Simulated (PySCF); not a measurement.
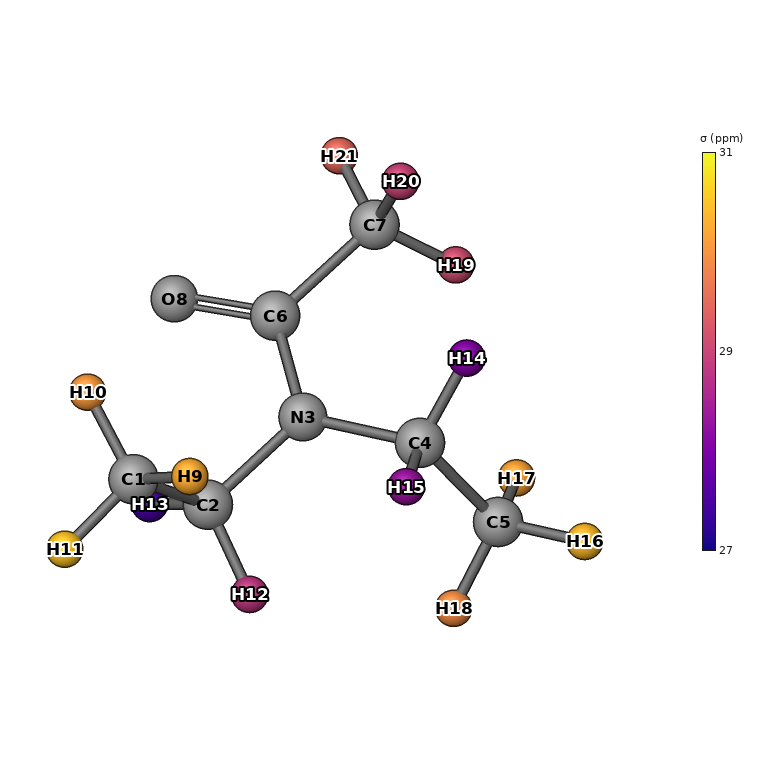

Atoms are coloured by their isotropic NMR shieldings (H only, the others grey). Computed geometry: PBE0-D3(BJ)/def2-SVP optimisation. No frequency run is at hand to confirm it as a minimum. Level of theory: GIAO PBE0/pcSseg-1 NMR shielding, non-relativistic, IEF-PCM chloroform (PySCF 2.14.0).

### Which H atom is the most shielded (lowest chemical shift)?

H11 (30.50 ppm).

### Which H atom is the least shielded (highest chemical shift)?

H13 (27.44 ppm).

### How wide is the range of H shifts?

3.06 ppm.

List the isotropic NMR shieldings of the H atoms.

| atom | σ (ppm) |
| --- | --- |
| H9 | 30.25 |
| H10 | 30.06 |
| H11 | 30.50 |
| H12 | 28.84 |
| H13 | 27.44 |
| H14 | 28.08 |
| H15 | 28.32 |
| H16 | 30.39 |
| H17 | 30.18 |
| H18 | 29.93 |
| H19 | 29.13 |
| H20 | 28.98 |
| H21 | 29.49 |

Timing: the PBE0/pcSseg-1 NMR shielding run behind this (21 atoms in its input) needed 44 s on one thread of Intel Xeon Platinum 8488C, with a peak memory of 1.1 GiB. The host was shared, so the time is rough.
